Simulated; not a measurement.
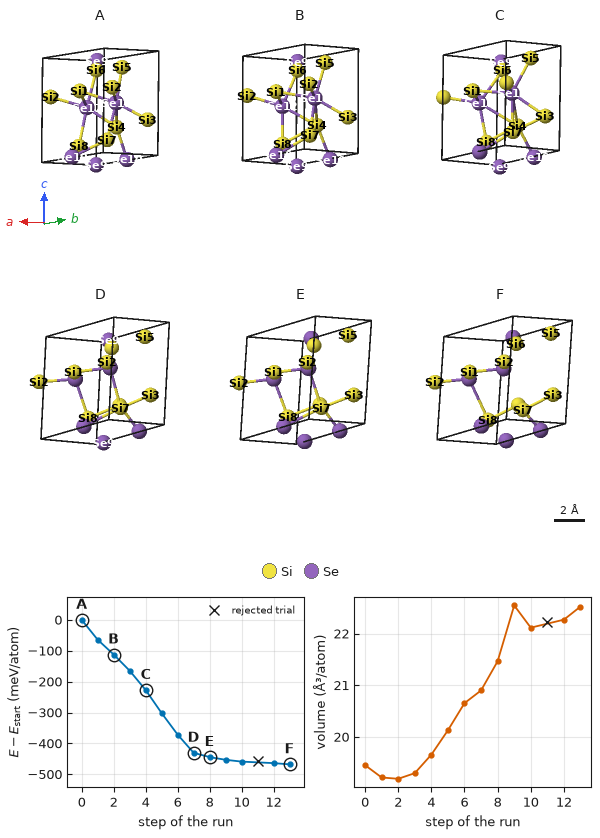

Frames of a relaxation of crystalline Si₂Se (a generated structure, set up in P1) (coarse preliminary run), marked on the history of the run. The picture is a ball-and-stick view of the cell of the calculation, seen from a free direction.

Level of theory: DFT PBE, scalar-relativistic, plane waves, PAW.

Input file:
```yaml
crystal:
  lattice:
    - [-4.9420163534, 0.0323621401, -0.0217581049]
    - [-0.0290334498, -0.1914416701, -6.5870649967]
    - [0.0466813055, -7.1775639176, -0.2069496312]
  atoms:
    - { symbol: Si, position: [0.8827169992, 0.5032633872, 0.6413931867] }
    - { symbol: Si, position: [0.842370299, -0.0023813692, 0.6318832342] }
    - { symbol: Si, position: [0.1656605272, 0.9771132045, 0.3398133038] }
    - { symbol: Si, position: [0.1917238865, 0.4961817807, 0.3121091455] }
    - { symbol: Si, position: [0.3951549681, 0.7552394199, 0.8570152094] }
    - { symbol: Si, position: [0.3117811068, 0.2649524137, 0.8785825331] }
    - { symbol: Si, position: [0.6205095566, 0.7272931064, 0.1580541858] }
    - { symbol: Si, position: [0.6454188172, 0.288472895, 0.1377821869] }
    - { symbol: Se, position: [0.0091704473, 1.0062762044, 0.0022092291] }
    - { symbol: Se, position: [0.9976718719, 0.4968404737, 0.0072329218] }
    - { symbol: Se, position: [0.4706208755, 0.7339408306, 0.5175904901] }
    - { symbol: Se, position: [0.4672006446, 0.2528076534, 0.5163343735] }
basis:
  ecutwfc: 420
kpoints:
  mp_grid: { grid: [4, 4, 4] }
hamiltonian:
  xc: pbe
scf:
  occupations: { method: gaussian, width: 0.2 }
  lower_state_search: "off"
output:
  forces: true
  stress: true
  eigenvalues: true
relax:
  adjacent_minimum: "off"
  f_tol: 0.025
  max_steps: 60
  cell: { stress_tol: 0.25 }
```

Command:
```bash
dft run input.yaml --threads 1 --pin off --max-ram 2560MiB --backend cpu --events-out ev --progress --plain --runs-dir out
```

Question: What happens along the run?

Answer: The run was cut off at its time limit before the relaxation converged, so the last structure is only a point on the way. Se12 moves most relative to the cell: 1.51 Å roughly along [3 −1 1]. By element the largest moves are Se 1.51 Å, Si 1.45 Å. The volume changes by +15.8 %, with a 4.942 → 5.311 Å (+7.5 %), b 6.590 → 7.407 Å (+12.4 %), c 7.181 → 7.106 Å (−1.0 %), α 86.7° → 75.3°, β 90.7° → 88.6°, γ 89.5° → 90.4°. Among the contacts that change: Si5–Se11 2.482 → 4.141 Å, Si6–Se12 2.727 → 4.140 Å, Si3–Se11 2.478 → 3.836 Å, Si4–Se12 2.493 → 3.830 Å. New near contacts form: Si1–Si6 (3.07 → 2.42 Å), Si2–Si5 (3.48 → 2.41 Å), Si4–Si8 (2.95 → 2.36 Å). Near contacts open: Si1–Se10 (2.68 → 3.65 Å), Si4–Se11 (2.60 → 3.79 Å), Si4–Se12 (2.49 → 3.83 Å). Bond angles that change, for instance: Se11–Si1–Se12 70.9° → 101.5°, Si1–Se11–Si2 75.3° → 101.5°, Si1–Se12–Si2 76.3° → 101.9°. The space group stays P1 (No. 1). Over 12 accepted moves (13 points after the start) the energy falls by 468 meV per atom. Largest force component: 1.2 eV/Å at the start, 0.097 eV/Å at the end. Pressure: 1.61 GPa at the start and 0.26 GPa at the end. The line search rejected the trial step at point 11 of the run, counted from 0. From step 0 to 2: Si1 moves most (0.37 Å), volume −1.4 %, energy −112 meV per atom. From step 2 to 4: Si and Se atoms move most (0.37 Å), volume +2.4 %, energy −115 meV per atom. From step 4 to 7: Si5 moves most (0.54 Å), volume +6.3 %, energy −203 meV per atom. From step 7 to 8: Si3 moves most (0.20 Å), volume +2.7 %, energy −13.9 meV per atom. From step 8 to 13: Si8 moves most (0.27 Å), volume +4.9 %, energy −23.5 meV per atom.

```json
{"step": "0", "E − E(0), meV/atom": "0.00", "largest force component, eV/Å": "1.1994", "pressure, GPa": "1.61", "volume, Å³/atom": "19.454", "note": ""}
{"step": "1", "E − E(0), meV/atom": "-64.38", "largest force component, eV/Å": "0.5581", "pressure, GPa": "1.05", "volume, Å³/atom": "19.215", "note": ""}
{"step": "2", "E − E(0), meV/atom": "-112.27", "largest force component, eV/Å": "0.6168", "pressure, GPa": "1.09", "volume, Å³/atom": "19.189", "note": ""}
{"step": "3", "E − E(0), meV/atom": "-164.68", "largest force component, eV/Å": "0.9147", "pressure, GPa": "1.58", "volume, Å³/atom": "19.299", "note": ""}
{"step": "4", "E − E(0), meV/atom": "-227.19", "largest force component, eV/Å": "1.2585", "pressure, GPa": "1.57", "volume, Å³/atom": "19.657", "note": ""}
{"step": "5", "E − E(0), meV/atom": "-301.98", "largest force component, eV/Å": "0.9772", "pressure, GPa": "1.52", "volume, Å³/atom": "20.129", "note": ""}
{"step": "6", "E − E(0), meV/atom": "-371.55", "largest force component, eV/Å": "1.4441", "pressure, GPa": "1.08", "volume, Å³/atom": "20.654", "note": ""}
{"step": "7", "E − E(0), meV/atom": "-430.46", "largest force component, eV/Å": "0.9658", "pressure, GPa": "0.99", "volume, Å³/atom": "20.900", "note": ""}
{"step": "8", "E − E(0), meV/atom": "-444.32", "largest force component, eV/Å": "1.2996", "pressure, GPa": "0.32", "volume, Å³/atom": "21.466", "note": ""}
{"step": "9", "E − E(0), meV/atom": "-453.07", "largest force component, eV/Å": "0.3417", "pressure, GPa": "-0.47", "volume, Å³/atom": "22.547", "note": ""}
{"step": "10", "E − E(0), meV/atom": "-458.89", "largest force component, eV/Å": "0.2627", "pressure, GPa": "-0.05", "volume, Å³/atom": "22.116", "note": ""}
{"step": "11", "E − E(0), meV/atom": "-457.47", "largest force component, eV/Å": "0.2014", "pressure, GPa": "-0.71", "volume, Å³/atom": "22.217", "note": "rejected"}
{"step": "12", "E − E(0), meV/atom": "-463.81", "largest force component, eV/Å": "0.1339", "pressure, GPa": "-0.03", "volume, Å³/atom": "22.271", "note": ""}
{"step": "13", "E − E(0), meV/atom": "-467.78", "largest force component, eV/Å": "0.0971", "pressure, GPa": "0.26", "volume, Å³/atom": "22.525", "note": ""}
```

The PBE cell relaxation behind this (12 atoms in its input) was stopped at its time limit after 5.9 min of wall time on one thread of Intel Xeon 6975P-C (Granite Rapids), with a peak memory of 0.71 GiB. The host was shared with other jobs. The program was a development build.
